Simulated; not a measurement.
# Simulated scanning tunnelling microscopy of Rh(110)-(1x2) missing row

Constant-current images of Rh(110)-(1x2) missing row, simulated with PBE, 8 × 22 k-points in the plane, at a sample bias of −0.4 V and +0.4 V. Heights count from the topmost atom.

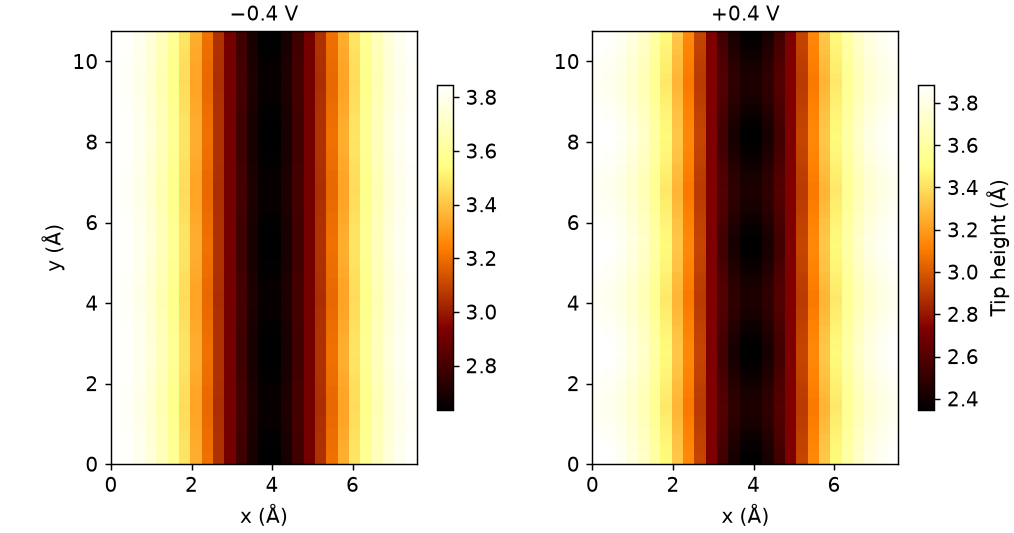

At −0.4 V, where electrons tunnel out of filled states of the sample, the tip stands highest along rows of Rh atoms, and its height varies by 1.21 Å. At +0.4 V, where electrons tunnel into empty states of the sample, the tip stands highest along rows of Rh atoms, and its height varies by 1.54 Å. Both polarities show the maximum at the same kind of site. The images rest on the density of states at the tip's centre (Tersoff–Hamann), without a real tip's shape or forces.

Run time: 2.6 min on 4 threads of Arm Neoverse V1, shared host (SCF and DOS, PBE, Rh, 9 atoms, k-mesh 8×22×1, cutoff 420 eV).
